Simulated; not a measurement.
## Run report: BH$_{3}$O$_{3}$, geometry relaxation

BH$_{3}$O$_{3}$, computed with CCSD/cc-pVDZ, RHF, sfX2C.

The geometry comes from this level: PBE0-D4/def2-TZVP. Figures and captions count atoms from 1; the log counts them from 0 in places.

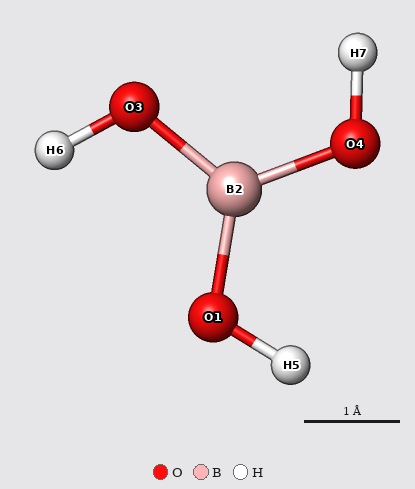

Figure 1. The structure as given in the input (ball-and-stick view, seen on its broad side; atoms are numbered from 1 in the order of the input). Bond lengths as drawn: B–O 1.37 Å and H–O 0.96 Å.

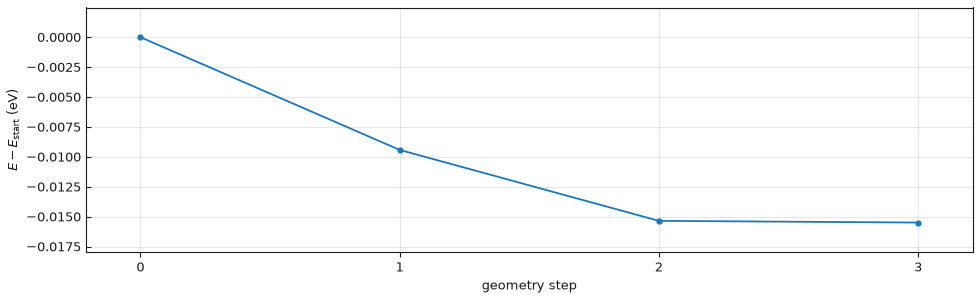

Figure 2. Progress of the relaxation, step by step (the first geometry is step 0 here and step 1 in the log).

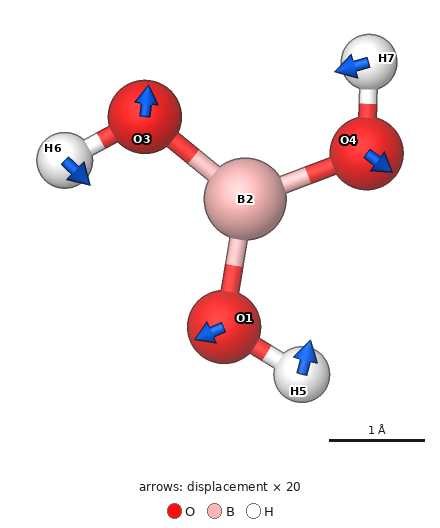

Figure 3. The starting structure with the displacements as blue arrows, magnified 20 times (ball-and-stick view, seen on its broad side). The two geometries are laid on each other by the best rigid fit. After 3 geometry steps the energy has fallen by 0.015 eV. The largest force component goes from 0.53 to 0.0049 eV/Å. The largest moves after the best rigid fit, 0.019 Å, are those of H5, H6 and H7. By element the largest moves are H 0.019 Å, O 0.017 Å. B stays in place. Distances before and after: B2–O3 1.366 → 1.376 Å, O1–H5 0.960 → 0.964 Å. Among the angles that change: B2–O1–H5 112.2° → 109.6°. (Atoms are counted from 1 in the order of the input.)

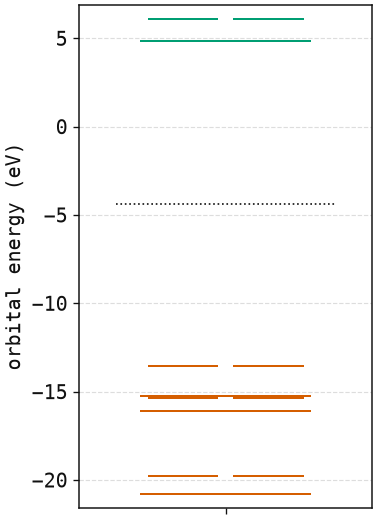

Figure 4. Orbital energies near the frontier (SCF reference); the dotted line parts filled from empty levels, and levels within 0.02 eV of each other stand side by side. Highest filled −13.57 eV, lowest empty 4.85 eV, 18.42 eV apart.

These pictures come from the run below.

### Input
```yaml
crystal:
  periodic: [false, false, false]
  atoms:
    - {symbol: O, position_ang: [-1.329950, -0.251650, 0.184550]}
    - {symbol: B, position_ang: [-0.000000, 0.000000, -0.000010]}
    - {symbol: O, position_ang: [0.430260, 1.279290, -0.210830]}
    - {symbol: O, position_ang: [0.899670, -1.027640, 0.026210]}
    - {symbol: H, position_ang: [-1.506600, -1.184610, 0.322580]}
    - {symbol: H, position_ang: [-0.292710, 1.910130, -0.207270]}
    - {symbol: H, position_ang: [1.799320, -0.725540, -0.115220]}
basis:
  gaussian:
    orbitals: cc-pVDZ
    fitting: {mean_field: x2c-jfit, correlation: def2-SVP-rifit.json}
    nuclear_model: gaussian
hamiltonian: {pseudopotentials: {relativity: scalar}}
correlation: {method: ccsd, electrons: outside_noble_gas, diis_vectors: 1}
accuracy: low
relax: {}
output: {orbitals: {seedname: orbitals}}
```

Launch command:
```bash
dft run in.yaml --threads 1 --pin off --max-ram 2610MiB --events-out events.jsonl --progress --plain --runs-dir runs
```

### Log
```
The last accepted step is kept in runs//last_step.txt (removed where the run ends without a failure and the disk answers)
Functional definition: HF
  name "HF"
  exchange = exact_x
  correlation = 0
313 factors; integrals over basis functions are off by at most 1.9e-1 eV
234 factors; integrals over basis functions are off by at most 7.0e-1 eV
mean field evaluation 1: about -6836.2181 eV, gradient 4.5e1 eV
mean field evaluation 2: about -6839.0702 eV, gradient 2.4e1 eV
mean field evaluation 4: about -6839.9899 eV, gradient 3.7e-1 eV
mean field evaluation 8: about -6836.2181 eV, gradient 4.5e1 eV
mean field -6839.99068799 eV, -251.3650214714 hartree, gradient 2.9e-6 eV, S^2 0.000000; 0 other end points of the search recorded, 0 dependent functions left out
4 core orbitals not correlated: weight in the atoms' cores, before any rotation towards them, 1.000 or more for the frozen orbitals, at most 0.000 for the correlated occupied ones
reference -6839.99068799 eV, -251.3650214714 hartree; 12, 12 occupied and 55, 55 virtual orbitals, 234 factors
second order -17.41679211 eV of doubles, -0.00000000 eV of singles
cycle   1  -17.48441228 eV  change   -6.8e-2 eV  update   8.3e-2
cycle   2  -17.83165761 eV  change   -3.5e-1 eV  update   2.2e-2
cycle   3  -17.86345895 eV  change   -3.2e-2 eV  update   1.2e-2
cycle   4  -17.90737417 eV  change   -4.4e-2 eV  update   4.6e-3
cycle   5  -17.91129821 eV  change   -3.9e-3 eV  update   2.2e-3
cycle   6  -17.91453229 eV  change   -3.2e-3 eV  update   6.3e-4
cycle   7  -17.91451837 eV  change    1.4e-5 eV  update   3.8e-4
cycle   8  -17.91503854 eV  change   -5.2e-4 eV  update   1.8e-4
cycle   9  -17.91511942 eV  change   -8.1e-5 eV  update   7.6e-5
cycle  10  -17.91513229 eV  change   -1.3e-5 eV  update   2.3e-5
cycle  11  -17.91513713 eV  change   -4.8e-6 eV  update   9.0e-6
the calculation of the forces begins
relax step   1: F+E_penalty+E_count = -6857.90582512 eV  Δ(F+E_penalty+E_count) = +0.000e0 eV  max|allowed force component| = 5.341e-1 eV/Å  Δτ_max = 0.0000 Å  (42 SCF iters, accepted)
these checks for a lower state are left out or cut short: starts, cluster_reference, orbital_swaps, neighbouring_geometries, increment
313 factors; integrals over basis functions are off by at most 1.9e-1 eV
234 factors; integrals over basis functions are off by at most 7.0e-1 eV
mean field evaluation 16: about -6839.9758 eV, gradient 4.7e-7 eV
mean field -6839.97580617 eV, -251.3644745745 hartree, gradient 4.7e-7 eV, S^2 0.000000; 0 other end points of the search recorded, 0 dependent functions left out
4 core orbitals not correlated: weight in the atoms' cores, before any rotation towards them, 1.000 or more for the frozen orbitals, at most 0.000 for the correlated occupied ones
reference -6839.97580617 eV, -251.3644745745 hartree; 12, 12 occupied and 55, 55 virtual orbitals, 234 factors
second order -17.44335310 eV of doubles, -0.00000000 eV of singles
cycle   1  -17.50438641 eV  change   -6.1e-2 eV  update   8.4e-2
cycle   2  -17.85475321 eV  change   -3.5e-1 eV  update   2.2e-2
cycle   3  -17.88686523 eV  change   -3.2e-2 eV  update   1.2e-2
cycle   4  -17.93154182 eV  change   -4.5e-2 eV  update   4.7e-3
cycle   5  -17.93558986 eV  change   -4.0e-3 eV  update   2.3e-3
cycle   6  -17.93884159 eV  change   -3.3e-3 eV  update   6.4e-4
cycle   7  -17.93882368 eV  change    1.8e-5 eV  update   3.9e-4
cycle   8  -17.93934530 eV  change   -5.2e-4 eV  update   1.8e-4
cycle   9  -17.93942306 eV  change   -7.8e-5 eV  update   7.7e-5
cycle  10  -17.93943538 eV  change   -1.2e-5 eV  update   2.3e-5
cycle  11  -17.93943971 eV  change   -4.3e-6 eV  update   9.0e-6
the calculation of the forces begins
relax step   2: F+E_penalty+E_count = -6857.91524588 eV  Δ(F+E_penalty+E_count) = -9.421e-3 eV  max|allowed force component| = 2.749e-1 eV/Å  Δτ_max = 0.0065 Å  (29 SCF iters, accepted)
these checks for a lower state are left out or cut short: starts, cluster_reference, orbital_swaps, neighbouring_geometries, increment
313 factors; integrals over basis functions are off by at most 1.9e-1 eV
234 factors; integrals over basis functions are off by at most 7.0e-1 eV
mean field -6839.95303153 eV, -251.3636376220 hartree, gradient 1.3e-6 eV, S^2 0.000000; 0 other end points of the search recorded, 0 dependent functions left out
4 core orbitals not correlated: weight in the atoms' cores, before any rotation towards them, 1.000 or more for the frozen orbitals, at most 0.000 for the correlated occupied ones
reference -6839.95303153 eV, -251.3636376220 hartree; 12, 12 occupied and 55, 55 virtual orbitals, 234 factors
second order -17.47530972 eV of doubles, -0.00000000 eV of singles
cycle   1  -17.52856006 eV  change   -5.3e-2 eV  update   8.5e-2
cycle   2  -17.88230292 eV  change   -3.5e-1 eV  update   2.3e-2
cycle   3  -17.91469689 eV  change   -3.2e-2 eV  update   1.2e-2
cycle   4  -17.96013803 eV  change   -4.5e-2 eV  update   4.8e-3
cycle   5  -17.96430097 eV  change   -4.2e-3 eV  update   2.3e-3
cycle   6  -17.96756121 eV  change   -3.3e-3 eV  update   6.5e-4
cycle   7  -17.96753646 eV  change    2.5e-5 eV  update   3.9e-4
cycle   8  -17.96805631 eV  change   -5.2e-4 eV  update   1.9e-4
cycle   9  -17.96812819 eV  change   -7.2e-5 eV  update   7.7e-5
cycle  10  -17.96814048 eV  change   -1.2e-5 eV  update   2.3e-5
cycle  11  -17.96814402 eV  change   -3.5e-6 eV  update   8.7e-6
the calculation of the forces begins
relax step   3: F+E_penalty+E_count = -6857.92117555 eV  Δ(F+E_penalty+E_count) = -5.930e-3 eV  max|allowed force component| = 3.179e-2 eV/Å  Δτ_max = 0.0137 Å  (28 SCF iters, accepted)
these checks for a lower state are left out or cut short: starts, cluster_reference, orbital_swaps, neighbouring_geometries, increment
313 factors; integrals over basis functions are off by at most 1.9e-1 eV
234 factors; integrals over basis functions are off by at most 7.0e-1 eV
mean field -6839.95428261 eV, -251.3636835983 hartree, gradient 2.9e-6 eV, S^2 0.000000; 0 other end points of the search recorded, 0 dependent functions left out
4 core orbitals not correlated: weight in the atoms' cores, before any rotation towards them, 1.000 or more for the frozen orbitals, at most 0.000 for the correlated occupied ones
reference -6839.95428261 eV, -251.3636835983 hartree; 12, 12 occupied and 55, 55 virtual orbitals, 234 factors
second order -17.47426056 eV of doubles, -0.00000000 eV of singles
cycle   1  -17.52784746 eV  change   -5.4e-2 eV  update   8.5e-2
cycle   2  -17.88133932 eV  change   -3.5e-1 eV  update   2.3e-2
cycle   3  -17.91369039 eV  change   -3.2e-2 eV  update   1.2e-2
cycle   4  -17.95905379 eV  change   -4.5e-2 eV  update   4.7e-3
cycle   5  -17.96319996 eV  change   -4.1e-3 eV  update   2.3e-3
cycle   6  -17.96645650 eV  change   -3.3e-3 eV  update   6.5e-4
cycle   7  -17.96643108 eV  change    2.5e-5 eV  update   3.9e-4
cycle   8  -17.96695001 eV  change   -5.2e-4 eV  update   1.9e-4
cycle   9  -17.96702164 eV  change   -7.2e-5 eV  update   7.7e-5
cycle  10  -17.96703387 eV  change   -1.2e-5 eV  update   2.3e-5
cycle  11  -17.96703746 eV  change   -3.6e-6 eV  update   8.6e-6
the calculation of the forces begins
relax step   4: F+E_penalty+E_count = -6857.92132007 eV  Δ(F+E_penalty+E_count) = -1.445e-4 eV  max|allowed force component| = 4.906e-3 eV/Å  Δτ_max = 0.0034 Å  (26 SCF iters, accepted)
313 factors; integrals over basis functions are off by at most 1.9e-1 eV
234 factors; integrals over basis functions are off by at most 7.0e-1 eV
mean field evaluation 32: about -6839.9543 eV, gradient 2.7e-5 eV
mean field -6839.95428261 eV, -251.3636835983 hartree, gradient 2.9e-6 eV, S^2 0.000000; 1 other end points of the search recorded, 0 dependent functions left out
4 core orbitals not correlated: weight in the atoms' cores, before any rotation towards them, 1.000 or more for the frozen orbitals, at most 0.000 for the correlated occupied ones
reference -6839.95428261 eV, -251.3636835983 hartree; 12, 12 occupied and 55, 55 virtual orbitals, 234 factors
second order -17.47426056 eV of doubles, -0.00000000 eV of singles
cycle   1  -17.52784748 eV  change   -5.4e-2 eV  update   8.5e-2
cycle   2  -17.88133933 eV  change   -3.5e-1 eV  update   2.3e-2
cycle   3  -17.91369040 eV  change   -3.2e-2 eV  update   1.2e-2
cycle   4  -17.95905383 eV  change   -4.5e-2 eV  update   4.7e-3
cycle   5  -17.96319996 eV  change   -4.1e-3 eV  update   2.3e-3
cycle   6  -17.96645653 eV  change   -3.3e-3 eV  update   6.5e-4
cycle   7  -17.96643107 eV  change    2.5e-5 eV  update   3.9e-4
cycle   8  -17.96695001 eV  change   -5.2e-4 eV  update   1.9e-4
cycle   9  -17.96702172 eV  change   -7.2e-5 eV  update   7.7e-5
cycle  10  -17.96703389 eV  change   -1.2e-5 eV  update   2.3e-5
cycle  11  -17.96703744 eV  change   -3.6e-6 eV  update   8.6e-6
the calculation of the forces begins
Total energy: -6857.92132005 eV, -252.0239600456 hartree
Relativity: scalar
Atom 0 at    -1.341998    -0.239146     0.184414 Å, force     0.002556    -0.000035    -0.001943 eV/Å
Atom 1 at    -0.000033    -0.000037    -0.000273 Å, force     0.000569     0.000614     0.004906 eV/Å
Atom 2 at     0.446991     1.283311    -0.213201 Å, force    -0.001386    -0.002642    -0.001161 eV/Å
Atom 3 at     0.895013    -1.044161     0.028891 Å, force    -0.001698     0.002094    -0.001723 eV/Å
Atom 4 at    -1.487576    -1.182748     0.320191 Å, force     0.000088     0.000361    -0.000085 eV/Å
Atom 5 at    -0.300376     1.892716    -0.204160 Å, force     0.000280    -0.000283    -0.000026 eV/Å
Atom 6 at     1.787969    -0.709955    -0.115852 Å, force    -0.000409    -0.000108     0.000032 eV/Å
Dipole moment:    -0.000017    -0.000020    -0.000158 e Å
```

### Trajectory as extended XYZ (Å, eV, eV/Å), 4 frames, from step=1 to step=4
```
7
Properties=species:S:1:pos:R:3:forces:R:3 step=1 energy=-6857.90582
O    -1.3299   -0.2516    0.1845   -0.4835   0.2365   0.0258
B     0.0000    0.0000    0.0000   -0.0002   0.0002  -0.0002
O     0.4303    1.2793   -0.2108    0.4413   0.2968  -0.0881
O     0.8997   -1.0276    0.0262    0.0419  -0.5341   0.0626
H    -1.5066   -1.1846    0.3226    0.0992  -0.2115   0.0153
H    -0.2927    1.9101   -0.2073   -0.2322   0.0228   0.0238
H     1.7993   -0.7255   -0.1152    0.1335   0.1893  -0.0392
7
Properties=species:S:1:pos:R:3:forces:R:3 step=2 energy=-6857.91525
O    -1.3358   -0.2487    0.1849   -0.2474   0.1244   0.0127
B     0.0000    0.0000    0.0000   -0.0001   0.0002   0.0003
O     0.4356    1.2828   -0.2119    0.2287   0.1502  -0.0453
O     0.9001   -1.0341    0.0270    0.0187  -0.2749   0.0325
H    -1.5041   -1.1862    0.3225    0.0947  -0.0767  -0.0012
H    -0.2953    1.9087   -0.2068   -0.1128  -0.0425   0.0183
H     1.7994   -0.7226   -0.1156    0.0182   0.1195  -0.0172
7
Properties=species:S:1:pos:R:3:forces:R:3 step=3 energy=-6857.92118
O    -1.3423   -0.2405    0.1846    0.0150  -0.0066  -0.0004
B     0.0000    0.0000    0.0001   -0.0002  -0.0002  -0.0016
O     0.4460    1.2843   -0.2132   -0.0131  -0.0094   0.0032
O     0.8964   -1.0438    0.0287   -0.0017   0.0163  -0.0013
H    -1.4907   -1.1841    0.3206    0.0203   0.0246  -0.0054
H    -0.3000    1.8961   -0.2047    0.0114  -0.0302   0.0025
H     1.7907   -0.7120   -0.1160   -0.0318   0.0056   0.0030
7
Properties=species:S:1:pos:R:3:forces:R:3 step=4 energy=-6857.92132
O    -1.3420   -0.2391    0.1844    0.0026   0.0000  -0.0019
B     0.0000    0.0000   -0.0003    0.0006   0.0006   0.0049
O     0.4470    1.2833   -0.2132   -0.0014  -0.0026  -0.0012
O     0.8950   -1.0442    0.0289   -0.0017   0.0021  -0.0017
H    -1.4876   -1.1827    0.3202    0.0001   0.0004  -0.0001
H    -0.3004    1.8927   -0.2042    0.0003  -0.0003   0.0000
H     1.7880   -0.7100   -0.1159   -0.0004  -0.0001   0.0000
```

### Results in brief

- outcome: converged
- total energy: −252.023960 hartree
- SCF energy: −251.363684 hartree
- MP2 energy: −252.005851 hartree
- CCSD energy: −252.023960 hartree
- correlation energy: −0.660276 hartree
- basis functions: 71
- largest force: 0.005 eV/Å
- T1 diagnostic: 0.012
- SCF solution under orbital rotations: stable
- HOMO of the SCF reference: −13.57 eV
- LUMO of the SCF reference: 4.85 eV
- hardware: 1 thread of AMD EPYC (Zen 5), 32 GiB of memory available, shared host
- wall time: 6.6 s
- peak memory: 0.31 GiB

### Notes

The input asks for low accuracy.
